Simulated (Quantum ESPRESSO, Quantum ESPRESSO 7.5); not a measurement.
# 1T-BiTeBr, 1 layer: a series in biaxial strain

Wanted: a table for 1T-BiTeBr, 1 layer against biaxial strain, and what can be fitted to it.

Main program and level: Quantum ESPRESSO 7.5; plane-wave DFT, PBE, GBRV ultrasoft pseudopotentials.

### Step 1. Set-up

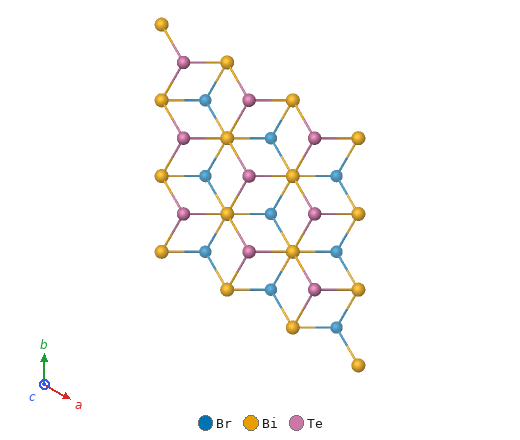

Start, viewed from above; bromine blue, bismuth orange, tellurium pink. 3×3×1 cells are drawn. Some periodic images of atoms are drawn too.

The cell holds 3 atoms: 1 Br, 1 Bi and 1 Te. Cell: a = 4.296 Å, b = 4.296 Å, c = 18.111 Å, α = 90.0°, β = 90.0°, γ = 120.0°. It derives from BiTeBr. Vacuum lies along c.

Set-up: Cell and atoms are first relaxed; each strained cell is then held and the atoms relax in it. A periodic run with 15 Å of vacuum in the starting cell and a dipole correction gives the vacuum levels, and bands follow along a path. The bands are repeated with spin-orbit coupling and fully relativistic files.

Members -2, -1, 0, 1 and 2 took the same steps and show in the table alone.

This sheet is a model structure: its symmetry is held, and its stability is not tested here.

### Step 2. Variable-cell relaxation of the reference

What the set-up leaves free in this member is relaxed.

Contents of ref.relax.in:

```
&control
  prefix = 'ref.relax'
  outdir = './out'
  pseudo_dir = './pseudo'
  nstep = 80
  forc_conv_thr = 0.0004
  calculation = 'vc-relax'
  etot_conv_thr = 1e-06
/
&system
  ibrav = 0
  nat = 3
  ntyp = 3
  ecutwfc = 50
  ecutrho = 250
  occupations = 'smearing'
  smearing = 'fd'
  degauss = 0.004
/
&electrons
  conv_thr = 1e-09
  mixing_beta = 0.4
  electron_maxstep = 120
  mixing_mode = 'plain'
/
&ions
/
&cell
  cell_dofree = '2Dxy'
  press_conv_thr = 0.3
/
ATOMIC_SPECIES
  Br  79.9040  br_pbe_v1.4.uspp.F.UPF
  Bi  208.9804  bi_pbe_v1.uspp.F.UPF
  Te  127.6000  te_pbe_v1.uspp.F.UPF
CELL_PARAMETERS angstrom
  4.29650000000000 0.00000000000000 0.00000000000000
  -2.14825000000000 3.72087814735984 0.00000000000000
  0.00000000000000 0.00000000000000 18.11082310012416
ATOMIC_POSITIONS crystal
  Br  0.666666666700 0.333333333300 0.414117014922
  Bi  0.000000000000 0.000000000000 0.494959599162
  Te  0.333333333300 0.666666666700 0.585882985078
K_POINTS automatic
  12 12 1 0 0 0
```

On the command line:

```bash
OMP_NUM_THREADS=1 mpirun -n 4 pw.x -nk 4 -in ref.relax.in > ref.relax.out
```

What it wrote:

```text
Program PWSCF v.7.5 starts
[citation notice left out]

     Parallel version (MPI & OpenMP), running on       4 processor cores
     Number of MPI processes:                 4
     Threads/MPI process:                     1

     MPI processes distributed on     1 nodes
[...]
Current dimensions of program PWSCF are:
     Max number of different atomic species (ntypx) = 10
     Max number of k-points (npk) =  40000
     Max angular momentum in pseudopotentials (lmaxx) =  4
     Message from routine setup:
     using ibrav=0 with symmetry is DISCOURAGED, use correct ibrav instead

     K-points division:     npool     =       4
     Subspace diagonalization in iterative solution of the eigenvalue problem:
     a serial algorithm will be used

     G-vector sticks info
     --------------------
     sticks:   dense  smooth     PW     G-vecs:    dense   smooth      PW
     Sum        1147     913    253               130463    93443   14339

     Using Slab Decomposition

     bravais-lattice index     =            0
     lattice parameter (alat)  =       8.1192  a.u.
     unit-cell volume          =    1953.8673 (a.u.)^3
     number of atoms/cell      =            3
     number of atomic types    =            3
     number of electrons       =        28.00
     number of Kohn-Sham states=           18
     kinetic-energy cutoff     =      50.0000  Ry
     charge density cutoff     =     250.0000  Ry
     scf convergence threshold =      1.0E-09
     mixing beta               =       0.4000
     number of iterations used =            8  plain     mixing
     energy convergence thresh.=      1.0E-06
     force convergence thresh. =      4.0E-04
     press convergence thresh. =      3.0E-01
     Exchange-correlation= SLA  PW   PBE  PBE
                           (   1   4   3   4   0   0   0)
     nstep                     =           80

     celldm(1)=   8.119208  celldm(2)=   0.000000  celldm(3)=   0.000000
     celldm(4)=   0.000000  celldm(5)=   0.000000  celldm(6)=   0.000000

     crystal axes: (cart. coord. in units of alat)
               a(1) = (   1.000000   0.000000   0.000000 )
               a(2) = (  -0.500000   0.866025   0.000000 )
               a(3) = (   0.000000   0.000000   4.215250 )

     reciprocal axes: (cart. coord. in units 2 pi/alat)
               b(1) = (  1.000000  0.577350 -0.000000 )
               b(2) = (  0.000000  1.154701  0.000000 )
               b(3) = (  0.000000 -0.000000  0.237234 )

     PseudoPot. # 1 for Br read from file:
     ./pseudo/br_pbe_v1.4.uspp.F.UPF
     Pseudo is Ultrasoft + core correction, Zval =  7.0
     Generated by new atomic code, or converted to UPF format
     Using radial grid of  879 points,  6 beta functions with:
                l(1) =   0
                l(2) =   0
                l(3) =   1
                l(4) =   1
                l(5) =   2
                l(6) =   2
     Q(r) pseudized with  8 coefficients,  rinner =    1.100   1.100   1.100
                                                       1.100   1.100

     PseudoPot. # 2 for Bi read from file:
     ./pseudo/bi_pbe_v1.uspp.F.UPF
     Pseudo is Ultrasoft + core correction, Zval = 15.0
     Generated by new atomic code, or converted to UPF format
     Using radial grid of  899 points,  6 beta functions with:
                l(1) =   0
                l(2) =   0
                l(3) =   1
                l(4) =   1
                l(5) =   2
                l(6) =   2
     Q(r) pseudized with  6 coefficients,  rinner =    1.000   1.000   1.000
                                                       1.000   1.000

     PseudoPot. # 3 for Te read from file:
     ./pseudo/te_pbe_v1.uspp.F.UPF
     Pseudo is Ultrasoft + core correction, Zval =  6.0
     Generated by new atomic code, or converted to UPF format
     Using radial grid of  891 points,  5 beta functions with:
                l(1) =   0
                l(2) =   0
                l(3) =   1
                l(4) =   1
                l(5) =   2
     Q(r) pseudized with  6 coefficients,  rinner =    1.800   1.800   1.800
                                                       1.800   1.800

     atomic species   valence    mass     pseudopotential
     Br                7.00    79.90400     Br( 1.00)
     Bi               15.00   208.98040     Bi( 1.00)
     Te                6.00   127.60000     Te( 1.00)

      6 Sym. Ops. (no inversion) found

   Cartesian axes

     site n.     atom                  positions (alat units)
         1        Br     tau(   1) = (   0.5000000   0.2886751   1.7456069  )
         2        Bi     tau(   2) = (   0.0000000   0.0000000   2.0863786  )
         3        Te     tau(   3) = (  -0.0000000   0.5773503   2.4696435  )

     number of k points=    19  Fermi-Dirac smearing, width (Ry)=  0.0040
                       cart. coord. in units 2pi/alat
        k(    1) = (   0.0000000   0.0000000   0.0000000), wk =   0.0138889
        k(    2) = (   0.0000000   0.0962250   0.0000000), wk =   0.0833333
        k(    3) = (   0.0000000   0.1924501   0.0000000), wk =   0.0833333
        k(    4) = (   0.0000000   0.2886751   0.0000000), wk =   0.0833333
        k(    5) = (   0.0000000   0.3849002   0.0000000), wk =   0.0833333
        k(    6) = (   0.0000000   0.4811252   0.0000000), wk =   0.0833333
        k(    7) = (   0.0000000  -0.5773503   0.0000000), wk =   0.0416667
        k(    8) = (   0.0833333   0.1443376   0.0000000), wk =   0.0833333
        k(    9) = (   0.0833333   0.2405626   0.0000000), wk =   0.1666667
        k(   10) = (   0.0833333   0.3367877   0.0000000), wk =   0.1666667
[...]
k(   19) = (   0.3333333   0.5773503   0.0000000), wk =   0.0277778

     Dense  grid:   130463 G-vectors     FFT dimensions: (  45,  45, 180)

     Smooth grid:    93443 G-vectors     FFT dimensions: (  40,  40, 160)

     Estimated max dynamical RAM per process >     223.30 MB

     Estimated total dynamical RAM >     797.63 MB

     Check: negative core charge=   -0.000001

     Initial potential from superposition of free atoms

     starting charge      26.9997, renormalised to      28.0000

     negative rho (up, down):  4.580E-02 0.000E+00
     Starting wfcs are   17 randomized atomic wfcs +    1 random wfcs

     total cpu time spent up to now is        1.9 secs

     per-process dynamical memory:   109.4 Mb

     Self-consistent Calculation

     iteration #  1     ecut=    50.00 Ry     beta= 0.40
     Davidson diagonalization with overlap
     ethr =  1.00E-02,  avg # of iterations =  5.9

[...]
-0.00000000   0.00008913   0.00000000           -0.00       13.11        0.00
  -0.00000000  -0.00000000   0.00010803           -0.00       -0.00       15.89

     Energy error            =      7.1E-03 Ry
     Gradient error          =      4.3E-02 Ry/Bohr
     Cell gradient error     =      1.3E+01 kbar

     number of scf cycles    =   3
     number of bfgs steps    =   2

     enthalpy           old  =    -258.7104907693 Ry
     enthalpy           new  =    -258.7175932848 Ry

     CASE: enthalpy          _new < enthalpy          _old

     new trust radius        =       0.1086130177 bohr
     new conv_thr            =       0.0000000010 Ry

     new unit-cell volume =   2007.94012 a.u.^3 (   297.54603 Ang^3 )
     density =      2.32431 g/cm^3

CELL_PARAMETERS (angstrom)
   4.355546638  -0.000000000   0.000000000
  -2.177773319   3.772014036   0.000000000
   0.000000000   0.000000000  18.110823100

ATOMIC_POSITIONS (crystal)
Br               0.6666666667        0.3333333333        0.4069044099
Bi               0.0000000000        0.0000000000        0.4974746172
Te               0.3333333333        0.6666666667        0.5905805720

[...]
NEW-OLD atomic charge density approx. for the potential
     New effective cutoffs (rho, wfc):  249.28   49.95

     Check: negative core charge=   -0.000001

     negative rho (up, down):  3.959E-02 0.000E+00

     total cpu time spent up to now is       70.4 secs

     per-process dynamical memory:   118.4 Mb

[...]
!    total energy              =    -258.72494890 Ry
[...]
Total force =     0.033114     Total SCF correction =     0.000017
[...]
number of bfgs steps    =   3
[...]
new trust radius        =       0.1629195265 bohr
[...]
!    total energy              =    -258.72960849 Ry
[...]
Total force =     0.006905     Total SCF correction =     0.000030
[...]
number of bfgs steps    =   4
[...]
new trust radius        =       0.0313137552 bohr
[...]
!    total energy              =    -258.72975464 Ry
[...]
Total force =     0.002545     Total SCF correction =     0.000005
[...]
number of bfgs steps    =   5
[...]
new trust radius        =       0.0082905504 bohr
[...]
!    total energy              =    -258.72978121 Ry
[...]
Total force =     0.001638     Total SCF correction =     0.000020
[...]
number of bfgs steps    =   6
[...]
new trust radius        =       0.0091196055 bohr
[...]
!    total energy              =    -258.72982218 Ry
[...]
Total force =     0.000891     Total SCF correction =     0.000010
[...]
number of bfgs steps    =   7
[...]
new trust radius        =       0.0136794082 bohr
[...]
!    total energy              =    -258.72989591 Ry
[...]
Total force =     0.000578     Total SCF correction =     0.000004
[...]
number of bfgs steps    =   8
[...]
new trust radius        =       0.0205191123 bohr
[...]
!    total energy              =    -258.72999683 Ry
[...]
Total force =     0.001325     Total SCF correction =     0.000005
[...]
number of bfgs steps    =   9
[...]
new trust radius        =       0.0307786684 bohr
[...]
Self-consistent Calculation

     iteration #  1     ecut=    50.00 Ry     beta= 0.40
     Davidson diagonalization with overlap
     ethr =  1.00E-06,  avg # of iterations =  4.0

     Threshold (ethr) on eigenvalues was too large:
     Diagonalizing with lowered threshold

     Davidson diagonalization with overlap
     ethr =  2.76E-08,  avg # of iterations =  3.7

     negative rho (up, down):  4.444E-02 0.000E+00

     total cpu time spent up to now is      230.5 secs

     total energy              =    -258.73009706 Ry
     estimated scf accuracy    <       0.00000841 Ry

[...]
iteration #  9     ecut=    50.00 Ry     beta= 0.40
[...]
negative rho (up, down):  4.444E-02 0.000E+00

[...]
End of self-consistent calculation

          k = 0.0000 0.0000 0.0000 ( 11603 PWs)   bands (ev):

   -24.6084 -24.6084 -24.6039 -24.5977 -24.5977 -16.2072 -13.7182 -10.1963
    -3.8490  -3.7376  -3.7376  -2.6159  -2.5087  -2.5087  -0.6925   0.3089
     0.3089   3.0558

          k = 0.0000 0.0948 0.0000 ( 11651 PWs)   bands (ev):

   -24.6087 -24.6075 -24.6033 -24.5984 -24.5978 -16.1859 -13.6751 -10.2420
    -4.0508  -3.8051  -3.7894  -2.9375  -2.5570  -2.3697  -0.3568   0.2933
     0.4176   3.1536

          k = 0.0000 0.1895 0.0000 ( 11634 PWs)   bands (ev):

   -24.6097 -24.6048 -24.6017 -24.6001 -24.5982 -16.1267 -13.5478 -10.3828
    -4.5194  -3.9925  -3.9800  -3.2432  -2.6698  -2.3098  -0.1241   0.6724
     0.7130   3.3705

          k = 0.0000 0.2843 0.0000 ( 11644 PWs)   bands (ev):

   -24.6116 -24.6026 -24.6012 -24.5991 -24.5986 -16.0436 -13.3435 -10.6214
    -5.0440  -4.2828  -4.1986  -3.2994  -2.7956  -2.4902  -0.0055   0.9377
     1.2383   3.5518

          k = 0.0000 0.3791 0.0000 ( 11688 PWs)   bands (ev):

   -24.6139 -24.6044 -24.5994 -24.5973 -24.5966 -15.9577 -13.0813 -10.9369
    -5.4777  -4.4855  -4.3971  -3.2898  -2.9025  -2.7735   0.1490   1.1241
     1.4238   3.4741

          k = 0.0000 0.4738 0.0000 ( 11670 PWs)   bands (ev):

   -24.6157 -24.6056 -24.5997 -24.5947 -24.5946 -15.8930 -12.8129 -11.2564
    -5.7514  -4.5781  -4.5317  -3.3255  -2.9731  -2.9578   0.2440   1.2190
     1.4247   3.3094

[...]
the Fermi energy is    -1.4106 ev

!    total energy              =    -258.73009882 Ry
     estimated scf accuracy    <          1.6E-12 Ry
     smearing contrib. (-TS)   =      -0.00000000 Ry
     internal energy E=F+TS    =    -258.73009881 Ry

     The total energy is F=E-TS. E is the sum of the following terms:
     one-electron contribution =    -593.41249714 Ry
     hartree contribution      =     302.57316230 Ry
     xc contribution           =    -105.10497767 Ry
     ewald contribution        =     137.21421370 Ry

     convergence has been achieved in   9 iterations

     negative rho (up, down):  4.444E-02 0.000E+00

     Forces acting on atoms (cartesian axes, Ry/au):

     atom    1 type  1   force =     0.00000000    0.00000000    0.00153483
     atom    2 type  2   force =    -0.00000000   -0.00000000   -0.00081010
     atom    3 type  3   force =     0.00000000    0.00000000   -0.00072473

     Total force =     0.001881     Total SCF correction =     0.000001

     Computing stress (Cartesian axis) and pressure

     negative rho (up, down):  4.444E-02 0.000E+00
          total   stress  (Ry/bohr**3)                   (kbar)     P=       -0.99
  -0.00000819  -0.00000000   0.00000000           -1.20       -0.00        0.00
   0.00000000  -0.00000819   0.00000000            0.00       -1.20        0.00
  -0.00000000  -0.00000000  -0.00000388           -0.00       -0.00       -0.57

     Energy error            =      1.0E-04 Ry
     Gradient error          =      1.5E-03 Ry/Bohr
     Cell gradient error     =      1.2E+00 kbar

     number of scf cycles    =  11
     number of bfgs steps    =  10

     enthalpy           old  =    -258.7299968291 Ry
     enthalpy           new  =    -258.7300988165 Ry

     CASE: enthalpy          _new < enthalpy          _old

     new trust radius        =       0.0354590445 bohr
     new conv_thr            =            3.8E-11 Ry

     new unit-cell volume =   1998.74344 a.u.^3 (   296.18322 Ang^3 )
```

The job ended after 6.1 min (4 MPI ranks of Arm Neoverse V2, shared host; peak memory 0.94 GiB).

Relaxation path:

```
step  energy less that of the first step (eV)  largest force (eV/Å)  volume (Å³)
   1                                   0.0000                1.6925       289.53
   2                                  -0.1112                1.3978       291.77
   3                                  -0.2079                1.0956       294.14
   4                                  -0.3079                0.6819       297.55
   5                                  -0.3713                0.1399       302.39
   6                                  -0.3733                0.0492       303.08
   7                                  -0.3737                0.0298       303.02
   8                                  -0.3742                0.0182       302.71
   9                                  -0.3752                0.0120       301.96
  10                                  -0.3766                0.0273       300.59
  11                                  -0.3780                0.0395       298.54
  12                                  -0.3788                0.0321       296.18
  13                                  -0.3789                0.0163       295.85
  14                                  -0.3789                0.0014       295.84
  15                                  -0.3789                0.0009       295.90
  16                                  -0.3789                0.0009       295.90
```

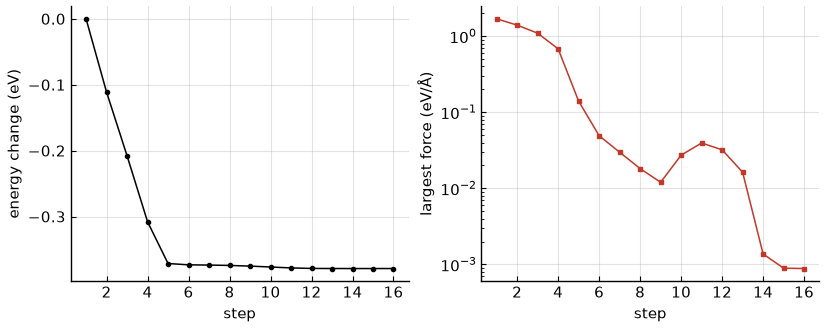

Energy and largest force along the relaxation.

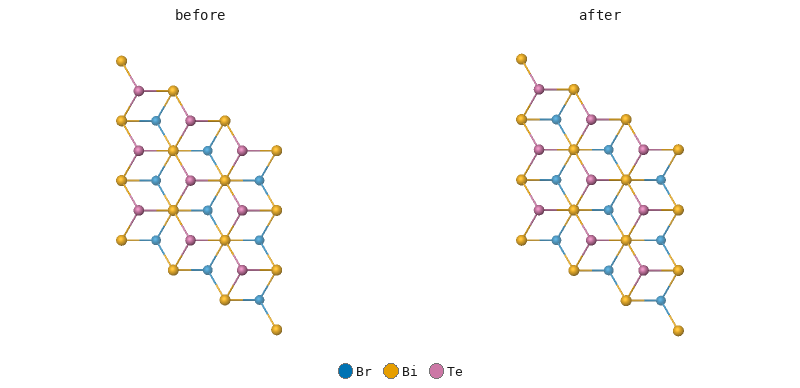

The structure before and after the relaxation, drawn at the same scale.

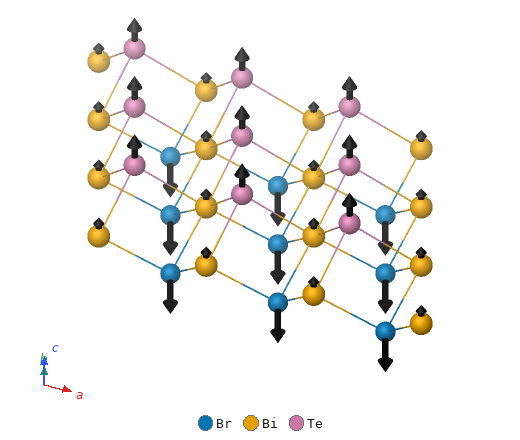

Displacements in the relaxation, exaggerated, measured against the changing cell; the longest in the cell stands for 0.27 Å. 3×3×1 cells are drawn. Some periodic images of atoms are drawn too.

```
cell as run  before  after  change
      a (Å)   4.296  4.343  +1.1 %
      b (Å)   4.296  4.343  +1.1 %
```

The atoms that moved most (Å, along periodic axes as changes of fractional coordinates times the final cell, across vacuum about the mean position):

```
atom     dx     dy      dz  length
 Br1  0.000  0.000  -0.271   0.271
 Te3  0.000  0.000   0.187   0.187
 Bi2  0.000  0.000   0.084   0.084
```

The relaxed structure:

```cif
data_structure
_symmetry_space_group_name_H-M 'P 1'
_symmetry_Int_Tables_number 1
_cell_length_a 4.3435
_cell_length_b 4.3435
_cell_length_c 18.1108
_cell_angle_alpha 90.000
_cell_angle_beta 90.000
_cell_angle_gamma 120.000
_cell_volume 295.90
loop_
_atom_site_label
_atom_site_type_symbol
_atom_site_fract_x
_atom_site_fract_y
_atom_site_fract_z
_atom_site_occupancy
Br1 Br 0.66667 0.33333 0.39913 1
Bi2 Bi 0.00000 0.00000 0.49960 1
Te3 Te 0.33333 0.66667 0.59623 1
```

 The last row is no step: it is a fresh SCF in the final cell with a new plane-wave basis, +0 meV from the row before.

Read from the output:

* free energy: -3520.2032 eV
* Fermi energy: -1.343 eV

[end of part 1 of 10]

[Logs are printed without paths, hosts, clocks, repeated set-up lines and the standing remarks that a program may print on its own settings, such as how far it seeks lower states.]

[Hosts, paths, dates, database ids (printed as entryN), source tags and the programs' standing remarks are cut or masked in the printed files.]

[Maps of the electrostatic potential energy from the unnamed code leave out the sawtooth potential of an applied field or a dipole correction, so their vacuum need not be flat; planar profiles and work functions include it.]
